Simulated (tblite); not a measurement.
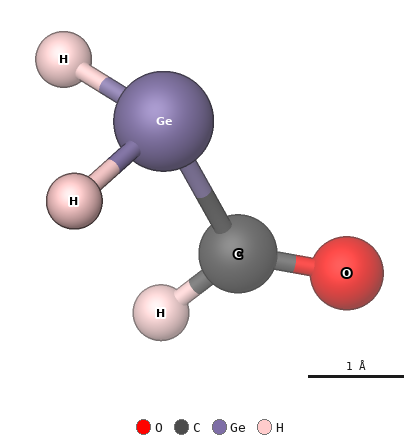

Fig. 1: The structure (ball-and-stick view, seen at a tilt). Sticks mark near contacts. Bond lengths as drawn: C–Ge 2.02 Å, C–H 1.12 Å, C–O 1.19 Å and Ge–H 1.53 Å.

# Frequency calculation, with input and output: CH$_{3}$GeO

- system: CH$_{3}$GeO, multiplicity 2
- method: GFN1-xTB, U-SCC (tblite 0.8.0)

The geometry was optimised with GFN1-xTB.

**What the program printed**
```
E = -9.99681333 Eh, max gradient 2.89e-05 Eh/bohr
mode   frequency/cm^-1   IR/(km/mol)
   1          -4.83         16.679
   2         285.57         25.718
   3         397.66          9.109
   4         434.53         26.176
   5         630.21         51.109
   6         720.25         41.309
   7         857.88        273.473
   8        1287.48        144.758
   9        1786.08        690.235
  10        1936.46        873.739
  11        1960.62        276.403
  12        2633.74        185.360
imaginary modes: 0, zero-point energy 0.029458 Eh = 0.8016 eV
```

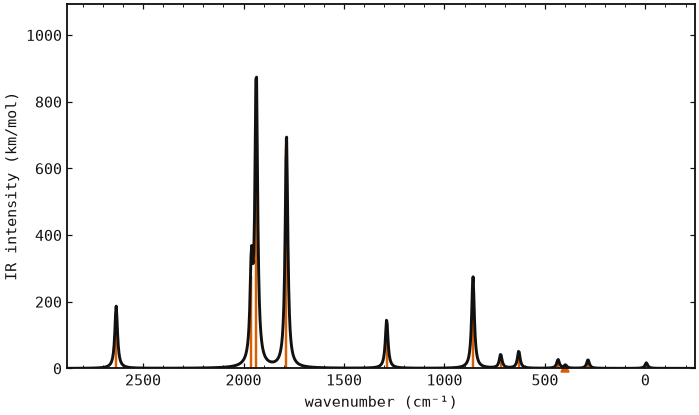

Fig. 2: Harmonic infrared spectrum, unscaled: sticks (degenerate modes added up, dark ones marked on the axis) with a Lorentzian envelope of 16 cm⁻¹ full width, scaled to the tallest stick. 12 modes from 5i to 2634 cm⁻¹, none imaginary beyond the noise of the force constants (under 8i cm⁻¹). The strongest line is at 1936 cm⁻¹ (874 km/mol). All modes, in cm⁻¹ (km/mol): 5i (16.7), 286 (26), 398 (9.1), 435 (26), 630 (51), 720 (41), 858 (273), 1287 (145), 1786 (690), 1936 (874), 1961 (276), 2634 (185).

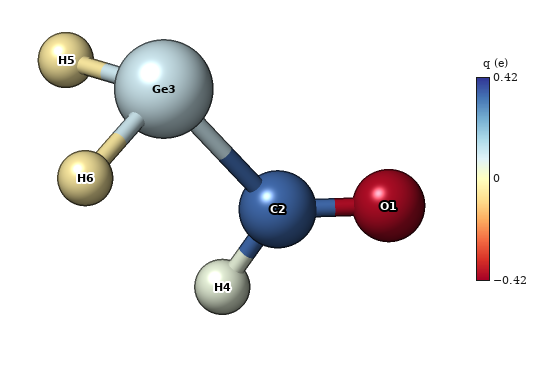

Fig. 3: Mulliken charges, as the colour of each atom (ball-and-stick view, seen at a tilt; atoms are numbered from 1 in the order of the input). By element: O −0.40, C +0.34, Ge +0.11 and H −0.05 to +0.05 e.

This output came from the following input.

**The input (calc.py)**
```python
"""GFN1-xTB harmonic vibrations"""
import json
import numpy as np
from tblite.interface import Calculator
from tblite.interface import symbols_to_numbers
from ase.data import atomic_masses

symbols = list(map(str, np.loadtxt("molecule.xyz", skiprows=2, usecols=0, dtype=str, ndmin=1)))
numbers = np.array(symbols_to_numbers(symbols))
positions = np.loadtxt("molecule.xyz", skiprows=2, usecols=(1, 2, 3), ndmin=2) / 0.529177210903

calculator = Calculator("GFN1-xTB", numbers, positions, charge=0, uhf=1)
calculator.set("verbosity", 0)
calculator.set("accuracy", 0.01)
calculator.add("spin-polarization", 1.0)
result = calculator.singlepoint()
h = 0.005  # bohr
n = positions.size
H, D = np.zeros((n, n)), np.zeros((n, 3))
for a in range(n):
    g, d = [], []
    for sign in (1, -1):
        x = positions.ravel().copy()
        x[a] += sign * h
        calculator.update(x.reshape(-1, 3))
        y = calculator.singlepoint()
        g.append(y.get('gradient').ravel())
        d.append(y.get('dipole'))
    H[a], D[a] = (g[0] - g[1]) / (2 * h), (d[0] - d[1]) / (2 * h)
mass = np.repeat(atomic_masses[numbers], 3)
H = (H + H.T) / 2 / np.sqrt(np.outer(mass, mass))
# project out translations and rotations
com = positions - atomic_masses[numbers] @ positions / atomic_masses[numbers].sum()
T = [np.tile(v, len(numbers)) for v in np.eye(3)] + [np.cross(com, v).ravel() for v in np.eye(3)]
U, sv, _ = np.linalg.svd((np.array(T) * np.sqrt(mass)).T)
Q = U[:, (sv > 1e-3 * sv.max()).sum():]
w, V = np.linalg.eigh(Q.T @ H @ Q)
freq = np.sign(w) * np.sqrt(np.abs(w)) * 5140.487
inten = (((Q @ V).T / np.sqrt(mass)) @ D) ** 2
inten = inten.sum(axis=1) * 974.88
print(f"E = {result.get('energy'):.8f} Eh, max gradient {np.abs(result.get('gradient')).max():.2e} Eh/bohr")
print("mode   frequency/cm^-1   IR/(km/mol)")
for i, (v, s) in enumerate(zip(freq, inten), 1):
    print(f"{i:4d} {v:14.2f} {s:14.3f}")
zpe = freq[freq > 0].sum() / 2 / 219474.63
print(f"imaginary modes: {(freq < -10).sum()}, zero-point energy {zpe:.6f} Eh = {zpe * 27.211386:.4f} eV")
out = {k: np.asarray(result.get(k)).tolist() for k in ("energy", "gradient", "charges", "dipole", "orbital-energies", "orbital-occupations")}
out.update(symbols=symbols, positions=(positions * 0.529177210903).tolist(), frequencies=freq.tolist(), intensities=inten.tolist(), zpe=zpe)
json.dump(out, open("results.json", "w"))
```

**File molecule.xyz**
```
6

O      0.346447    -2.025383     0.399424
C     -0.106437    -0.974483     0.068882
Ge     0.722409     0.859384     0.231645
H     -1.121078    -0.911323    -0.402050
H      0.563921     1.398996    -1.189707
H     -0.405271     1.652820     0.891807
```

Command:
```bash
python calc.py
```

**Results in brief**

```csv
quantity,value
outcome,converged
total energy,−9.996813 hartree
basis functions,23
largest force,0.002 eV/Å
zero-point energy,0.029458 hartree
dipole moment,2.11 D
"wavenumbers, lowest and highest",5i and 2634 cm⁻¹
hardware,"1 thread of Intel Xeon @ 2.70GHz, 189 GiB of memory available, shared host"
wall time,0.55 s
peak memory,0.067 GiB
```
